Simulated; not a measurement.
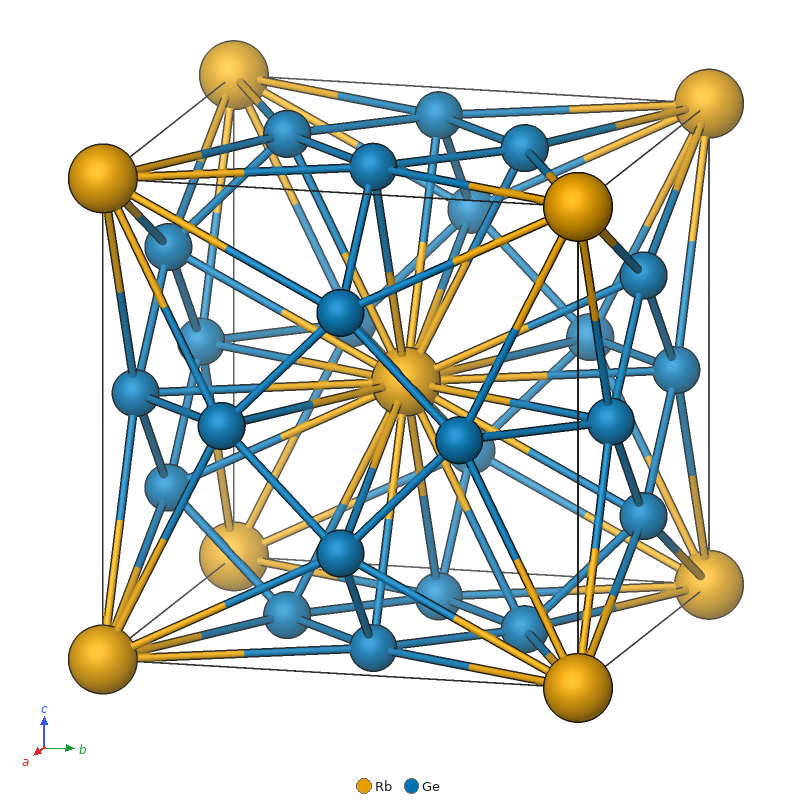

View slightly off an axis, drawn as a ball-and-stick model. Lines trace the edges of the conventional unit cell. Cell: a = 7.20 Å, b = 7.20 Å, c = 7.20 Å, α = 90.00°, β = 90.00°, γ = 90.00°.

Its origin is a structure type filled with these elements by a generator (whether the compound takes this form wasn't checked). Earlier steps of the study, as a rule a relaxation of our own, may have changed the cell and positions, so they can lie some per cent off the listed ones. A calculation with the program used it as input.

Q: State composition, symmetry and coordination.

A: The formula is RbGe₆. The symmetry is that of Im-3m (No. 229), on a body-centred cubic lattice. One cell contains 2 Rb, 12 Ge, 14 atoms in all. Each Rb has 24 Ge at about 4.0 Å. Each Ge atom is coordinated by four Rb and four Ge in a distorted cubic arrangement (about 4.0 Å to Rb, 2.5 Å to Ge). The bonds build a three-dimensional framework.

Method used: DFT r2SCAN, scalar-relativistic, plane waves, PAW. It ran with a kinetic-energy cutoff of 500 eV, k-points about 0.15 Å⁻¹ apart, Gaussian smearing of 0.1 eV, no spin polarisation.

Q: What does the calculation say: metal or gapped?

A: A metal: bands cross the Fermi level.

Q: Give the Bader charge of each element.

A: Rb +0.80 e; Ge -0.13 e.

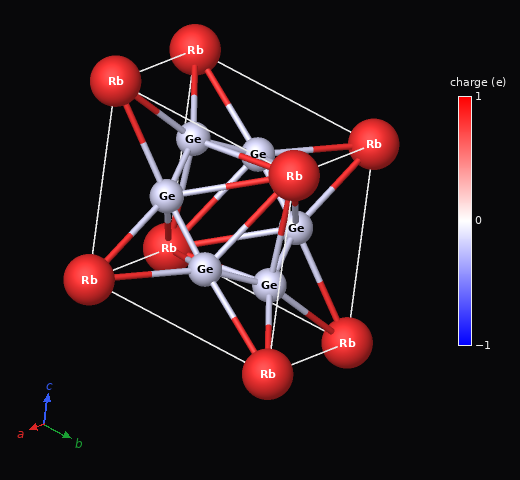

The atoms coloured by those charges. The run's cell of 7 atoms is drawn, so axes and origin can differ from the first picture.

Q: Is this the optimised geometry for these settings?

A: No. All forces vanish to within 0.01 eV/Å. The pressure is -2.1 GPa, so the cell would contract.

Timing: the r2SCAN single point behind this (7 atoms in its input) took 39 s on 4 threads of Arm Neoverse V2, with a peak memory of 1.4 GiB. The command was `dft run input.yaml --threads 4 --pin off --max-ram 8192MiB --backend cpu --events-out ev --progress --plain --runs-dir out`. The host was shared with other jobs. The program was a development build.
